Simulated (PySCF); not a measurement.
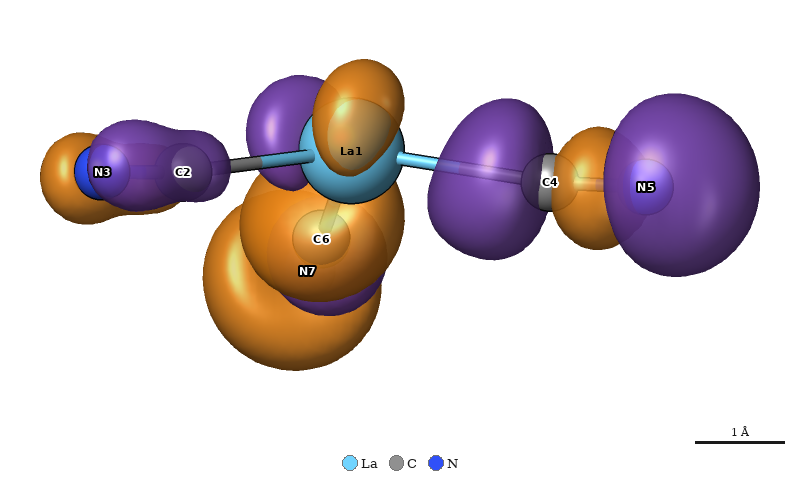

Figure 1: C$_{3}$LaN$_{3}$. The HOMO at ±0.1 Å⁻³ᐟ² (orange and purple are the two phases), seen from one side.

Core potentials replace the inner electrons of La.

Method: RKS r2SCAN, La lcecp-1-SVP with ECP46, C def2-SVP, N def2-SVP; non-relativistic Hamiltonian with scalar-relativistic core potentials where named; density fitting (PySCF).

The calculation's input:

```
mol = gto.M(atom='''
La     0.00000     0.00000     0.36144
C      2.41941     0.00000    -0.18229
N      3.58347     0.00000    -0.32057
C     -1.20971     2.09527    -0.18229
N     -1.79174     3.10338    -0.32057
C     -1.20970    -2.09527    -0.18229
N     -1.79174    -3.10338    -0.32057''',
    basis={'La': 'lcecp-1-SVP', 'C': 'def2-SVP', 'N': 'def2-SVP'},
    ecp={'La': 'lcecp-1-SVP'},
    charge=0, spin=0)
mf = dft.RKS(mol, xc='R2SCAN')
mf.grids.atom_grid = (75, 302)  # f atoms: at least (60, 302), unpruned
mf = mf.density_fit()  # La AutoAux, C def2-universal-JKFIT, N def2-universal-JKFIT
mf.conv_tol = 1e-09; mf.max_cycle = 55
mf.kernel(dm0)
```

Run with:

```sh
OMP_NUM_THREADS=2 python run.py
```

Question: What is the character of this orbital?

Answer: By Hirshfeld shares it lies mainly on N7 (about 30 %), N5 (about 30 %), C4 (about 15 %), C6 (about 15 %) and La1 (about 10 %). It is one of a degenerate set, so its orientation is arbitrary. Its energy is −8.36 eV.

Timing: the PySCF run behind this (7 atoms in its input) needed 34 s of wall time on 2 threads of Arm Neoverse V1. The host was shared with other jobs.
